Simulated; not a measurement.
```xyz
6
charge 1, multiplicity 1
C    -0.2633    0.2271   -0.4336
C     0.4069   -0.3509    0.6700
Se    1.1754   -1.0136    1.9355
H    -0.9413   -0.5103   -0.8851
H     0.4690    0.5511   -1.1858
H    -0.8468    1.0966   -0.1009
```

What structure does this define?

The species is C2H3Se(+). Coordination: 1 C tetrahedral; 1 C linear.

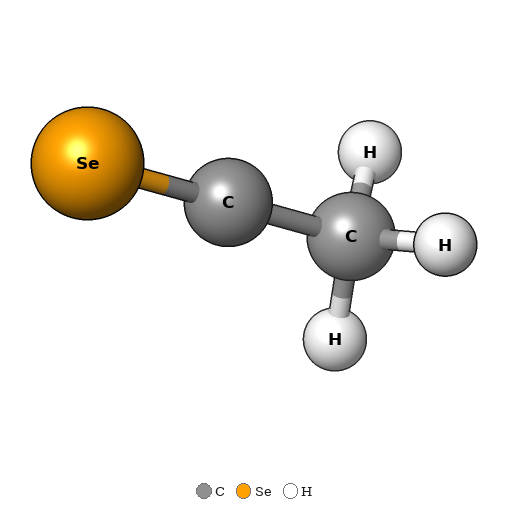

Figure made from data computed with an electronic-structure code.

The B3LYP-D4/def2-TZVPP run behind this (6 atoms in its input) needed 2.1 s of wall time on 2 threads of Arm Neoverse V2. The host was shared, and the program was a development build.
